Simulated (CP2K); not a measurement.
# AlNH2ClF (SMILES [NH2][Al]([F])[Cl]): PBE/TZV2P-MOLOPT-PBE-GTH (core potential)

What is the energy change on altering one bond length of AlNH2ClF at PBE/TZV2P-MOLOPT-PBE-GTH (core potential)? 

The calculation is run with CP2K 2026.2.

### 1 The molecule

The species is AlNH2ClF (6 atoms), meant as a singlet with charge 0. As SMILES, `[NH2][Al]([F])[Cl]`. The shape is that of a PBE0-D4/def2-TZVP optimisation.

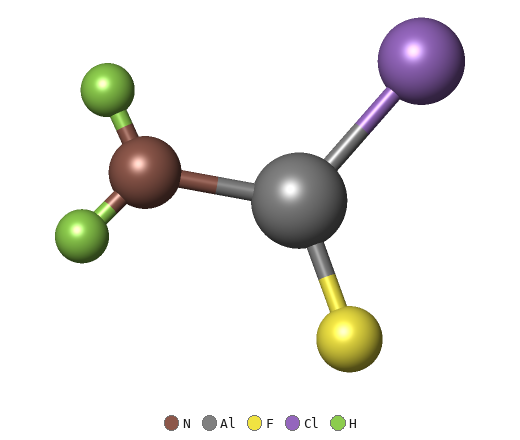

Viewed from a chosen angle; nitrogen brown, aluminium grey, fluorine yellow, chlorine purple, hydrogen green.

### 2 A single-point energy at PBE/TZV2P-MOLOPT-PBE-GTH (core potential)

Input file run.inp:

```
&FORCE_EVAL
    METHOD QS
    &DFT
        BASIS_SET_FILE_NAME BASIS_MOLOPT_UZH
        POTENTIAL_FILE_NAME POTENTIAL_UZH
        &QS
            METHOD GPW
            EPS_DEFAULT 1.0E-10
        &END QS
        &MGRID
            CUTOFF 400
            REL_CUTOFF 50
            NGRIDS 4
        &END MGRID
        &POISSON
            PERIODIC NONE
            POISSON_SOLVER WAVELET
        &END POISSON
        &SCF
            SCF_GUESS ATOMIC
            EPS_SCF 1.0E-06
            MAX_SCF 80
            ADDED_MOS 10
            &DIAGONALIZATION
                ALGORITHM STANDARD
            &END DIAGONALIZATION
            &MIXING
                METHOD BROYDEN_MIXING
                ALPHA 0.3
                NBUFFER 8
            &END MIXING
        &END SCF
        &XC
            &XC_FUNCTIONAL PBE
            &END XC_FUNCTIONAL
        &END XC
        &PRINT
            &MOMENTS
                PERIODIC F
                REFERENCE COM
                MAX_MOMENT 1
            &END MOMENTS
            &MO ON
                ENERGIES T
                OCCUPATION_NUMBERS T
                NDIGITS 6
                &EACH
                    QS_SCF 0
                &END EACH
                ADD_LAST NUMERIC
            &END MO
            &HIRSHFELD OFF
            &END HIRSHFELD
        &END PRINT
    &END DFT
    &SUBSYS
        &CELL
            ABC 13.7 13.7 13.7
            PERIODIC NONE
        &END CELL
        &COORD
            N     -0.112300     0.982600    -0.025800
            Al     0.152500    -0.739100     0.092300
            F      1.041800    -1.345500     1.331100
            Cl    -0.641100    -2.049400    -1.313600
            H      0.246300     1.661500     0.624800
            H     -0.645100     1.426000    -0.754900
        &END COORD
        &TOPOLOGY
            &CENTER_COORDINATES
            &END CENTER_COORDINATES
        &END TOPOLOGY
        &KIND N
            BASIS_SET TZV2P-MOLOPT-PBE-GTH-q5
            POTENTIAL GTH-PBE-q5
        &END KIND
        &KIND Al
            BASIS_SET TZV2P-MOLOPT-PBE-GTH-q3
            POTENTIAL GTH-PBE-q3
        &END KIND
        &KIND F
            BASIS_SET TZV2P-MOLOPT-PBE-GTH-q7
            POTENTIAL GTH-PBE-q7
        &END KIND
        &KIND Cl
            BASIS_SET TZV2P-MOLOPT-PBE-GTH-q7
            POTENTIAL GTH-PBE-q7
        &END KIND
        &KIND H
            BASIS_SET TZV2P-MOLOPT-PBE-GTH-q1
            POTENTIAL GTH-PBE-q1
        &END KIND
    &END SUBSYS
&END FORCE_EVAL

&GLOBAL
    PROJECT run
    RUN_TYPE ENERGY
    PRINT_LEVEL MEDIUM
&END GLOBAL
```

Started as:

```
$ OMP_NUM_THREADS=1 cp2k.psmp -i run.inp > run.out 2>&1
```

Log (excerpt; [...] marks lines left out):

```text
CP2K| version string:                                       CP2K version 2026.2
[...]
 GLOBAL| Method name                                                        CP2K
[...]
 GLOBAL| Run type                                                         ENERGY
[...]
 DFT| Spin restricted Kohn-Sham (RKS) calculation                            RKS
 DFT| Multiplicity                                                             1
[...]
 DFT| Charge                                                                   0
[...]
 FUNCTIONAL| PBE:
 QS| Method:                                                                 GPW
[...]
 QS| Density cutoff [a.u.]:                                                200.0
[...]
 QS| Relative density cutoff [a.u.]:                                        25.0
[...]
                             - Atoms:                                          6
[...]
                             - Spherical basis functions:                    144
[...]
 Number of electrons:                                                         24
[...]
     1 NoMix/Diag. 0.30E+00   13.1     1.76648346       -52.2500644198 -5.23E+01
[...]
    24 Broy./Diag. 0.30E+00   12.6     0.00000081       -52.5825961045  2.05E-06
  *** SCF run converged in    24 steps ***
[...]
  Overlap energy of the core charge distribution:               0.00000024205104
  Self energy of the core charge distribution:               -131.35684723958968
  Core Hamiltonian energy:                                     35.52779908202929
  Hartree energy:                                              54.95094095764419
  Exchange-correlation energy:                                -11.70448914662032
  Total energy:                                               -52.58259610448548
[...]
                     Mulliken Population Analysis
 #  Atom  Element  Kind  Atomic population                           Net charge
       1     N        1          5.410309                             -0.410309
       2     Al       2          1.904606                              1.095394
       3     F        3          7.488239                             -0.488239
       4     Cl       4          7.354591                             -0.354591
       5     H        5          0.918778                              0.081222
       6     H        5          0.923477                              0.076523
 # Total charge                             24.000000                  0.000000
[...]
  Dipole moment [Debye]
    X= -0.4652467E+00 Y=  0.2333354E+01 Z= -0.3217399E+00  Total=      2.4009400
 ENERGY| Total FORCE_EVAL ( QS ) energy [hartree]            -52.582596104485482
[...]
```

Wall time 5.8 min (1 thread of Intel Xeon Platinum 8259CL at 2.50GHz (Skylake/Cascade Lake), shared host); peak memory 3.8 GiB.

### 3 The distorted shape

Input file qs.inp:

```
&FORCE_EVAL
  METHOD Quickstep
  &DFT
    BASIS_SET_FILE_NAME BASIS_MOLOPT_UZH
    POTENTIAL_FILE_NAME POTENTIAL_UZH
    &QS
      METHOD GPW
      EPS_DEFAULT 1.0E-10
    &END QS
    &MGRID
      CUTOFF 400
      REL_CUTOFF 50
      NGRIDS 4
    &END MGRID
    &POISSON
      PERIODIC NONE
      POISSON_SOLVER WAVELET
    &END POISSON
    &SCF
      SCF_GUESS ATOMIC
      EPS_SCF 1.0E-06
      MAX_SCF 40
      &OT
        MINIMIZER DIIS
        PRECONDITIONER FULL_SINGLE_INVERSE
      &END OT
      &OUTER_SCF
        EPS_SCF 1.0E-06
        MAX_SCF 8
      &END OUTER_SCF
    &END SCF
    &XC
      &XC_FUNCTIONAL PBE
      &END XC_FUNCTIONAL
    &END XC
    &PRINT
      &MOMENTS
        PERIODIC F
        REFERENCE COM
        MAX_MOMENT 1
      &END MOMENTS
      &MO_CUBES
        NLUMO 5
        NHOMO -1
        WRITE_CUBE F
      &END MO_CUBES
      &HIRSHFELD OFF
      &END HIRSHFELD
    &END PRINT
  &END DFT
  &SUBSYS
    &CELL
      ABC 14.1 14.1 14.1
      PERIODIC NONE
    &END CELL
    &COORD
      N     -0.291616     0.643119    -0.351130
      Al    -0.026816    -1.078581    -0.233030
      F      0.862484    -1.684981     1.005770
      Cl    -0.820416    -2.388881    -1.638930
      H      0.246300     1.661500     0.624800
      H     -0.824416     1.086519    -1.080230
    &END COORD
    &TOPOLOGY
      &CENTER_COORDINATES
      &END CENTER_COORDINATES
    &END TOPOLOGY
    &KIND N
      BASIS_SET TZV2P-MOLOPT-PBE-GTH-q5
      POTENTIAL GTH-PBE-q5
    &END KIND
    &KIND Al
      BASIS_SET TZV2P-MOLOPT-PBE-GTH-q3
      POTENTIAL GTH-PBE-q3
    &END KIND
    &KIND F
      BASIS_SET TZV2P-MOLOPT-PBE-GTH-q7
      POTENTIAL GTH-PBE-q7
    &END KIND
    &KIND Cl
      BASIS_SET TZV2P-MOLOPT-PBE-GTH-q7
      POTENTIAL GTH-PBE-q7
    &END KIND
    &KIND H
      BASIS_SET TZV2P-MOLOPT-PBE-GTH-q1
      POTENTIAL GTH-PBE-q1
    &END KIND
  &END SUBSYS
&END FORCE_EVAL

&GLOBAL
  PROJECT_NAME qs
  RUN_TYPE ENERGY
  PRINT_LEVEL MEDIUM
&END GLOBAL
```

Started as:

```
$ OMP_NUM_THREADS=1 cp2k.psmp -i qs.inp > qs.out 2>&1
```

Log (excerpt; [...] marks lines left out):

```text
CP2K| version string:                                       CP2K version 2026.2
[...]
 GLOBAL| Method name                                                        CP2K
[...]
 GLOBAL| Run type                                                         ENERGY
[...]
 DFT| Spin restricted Kohn-Sham (RKS) calculation                            RKS
 DFT| Multiplicity                                                             1
[...]
 DFT| Charge                                                                   0
[...]
 FUNCTIONAL| PBE:
 QS| Method:                                                                 GPW
[...]
 QS| Density cutoff [a.u.]:                                                200.0
[...]
 QS| Relative density cutoff [a.u.]:                                        25.0
[...]
                             - Atoms:                                          6
[...]
                             - Spherical basis functions:                    144
[...]
 Number of electrons:                                                         24
[...]
     1 OT DIIS     0.80E-01   16.7     0.11539107       -50.3531799246 -5.04E+01
[...]
    40 OT DIIS     0.80E-01   14.3     0.00000085       -52.5018604933 -4.00E-10
  *** SCF run converged in    40 steps ***
[...]
  Overlap energy of the core charge distribution:               0.00000012494246
  Self energy of the core charge distribution:               -131.35684723958968
  Core Hamiltonian energy:                                     35.15899460108983
  Hartree energy:                                              55.25875255557624
  Exchange-correlation energy:                                -11.56276053536817
  Total energy:                                               -52.50186049334932
[...]
  Dipole moment [Debye]
    X= -0.3982541E+00 Y=  0.2436280E+01 Z= -0.2040850E+00  Total=      2.4770377
[...]
 HOMO - LUMO gap [eV] :    3.618361
 ENERGY| Total FORCE_EVAL ( QS ) energy [hartree]            -52.501860493349319
[...]
```

Wall time 8.5 min (1 thread of Intel Xeon Platinum 8259CL at 2.50GHz (Skylake/Cascade Lake), shared host); peak memory 1.9 GiB.

### 4 Results

At PBE/TZV2P-MOLOPT-PBE-GTH (core potential):

| quantity | value |
| --- | --- |
| first shape: total energy | -52.58260 Eh |
| first shape: dipole moment | 2.40 D |
| first shape: HOMO energy | -6.63 eV |
| first shape: LUMO energy | -1.51 eV |
| first shape: HOMO–LUMO gap | 5.12 eV |
| distorted shape: total energy | -52.50186 Eh |
| distorted shape: dipole moment | 2.48 D |
| distorted shape: HOMO energy | -6.46 eV |
| distorted shape: LUMO energy | -2.84 eV |
| distorted shape: HOMO–LUMO gap | 3.62 eV |
| energy change with the N1–H5 bond stretched from 1.006 to 1.510 Å | 2.197 eV |

In words: With the N1–H5 bond stretched from 1.006 to 1.510 Å the energy rises by 2.20 eV (51 kcal/mol). The first shape isn't relaxed at this level, so the change isn't measured from a minimum.
